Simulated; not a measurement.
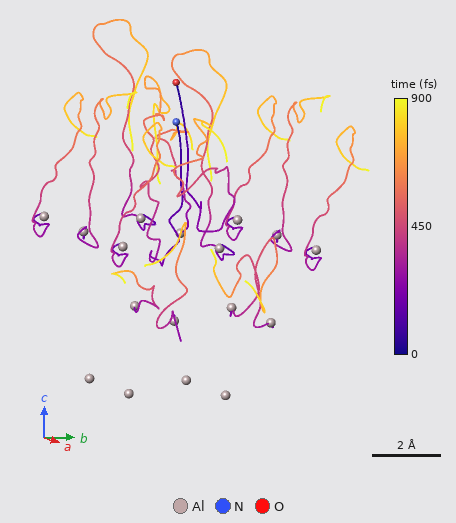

Molecular dynamics of NO on Al(111) (14 atoms in the cell), 900 fs long. Lines trace each atom's path, coloured by time; spheres stand at the starting positions. Fixed atoms have no trace. Seen slightly off an axis in the simulation cell, with the vacuum cut short.

Level of theory: DFT LDA, scalar-relativistic, plane waves, PAW. Settings: plane-wave cutoff 420 eV; k-point mesh 2 × 2 × 1; Fermi-Dirac smearing 0.1 eV; low-accuracy preset; 4 atoms held fixed; constant energy (NVE); time step 4.5 fs; at the start 2 atoms move with typed velocities and the others are at rest.

Describe the motion.

Answer. In the second half of the run the atoms are, in the root-mean-square, this far from where they began (common drift taken out): Al 2.95 Å, O 2.67 Å, N 1.58 Å. Against the typical shortest distance between atoms in the first frame, about 2.9 Å these are large excursions, but over 900 fs one can't yet tell strong vibration from the start of diffusion. 6 of the 10 free atoms end more than three quarters of that spacing from the start. Bond changes: one N–O bond breaks at about 207 fs. The total energy moves between −12 and 6 meV per atom from its start, in jumps that begin near 0 fs. That is too much for reliable dynamics. The time step of 4.5 fs is long for the fastest vibrations here (lightest element nitrogen).

Limits of the set-up: the cell has an odd number of electrons but was run without spin polarisation; the k-point mesh may be coarse for a cell with partly filled bands; the program's low-accuracy preset was used; the periodic images lie only 5.7 Å apart, so the values are limited by the cell's size.

A run of the LDA dynamics calculation behind this (14 atoms in its input) needed 12 min of wall time on one thread of AMD EPYC 7R43 (Zen 3). Launch command: `dft run input.yaml --threads 1 --pin off --max-ram 3072MiB --backend cpu --events-out ev --progress --plain --runs-dir out`. The host was shared, and the program was a development build.
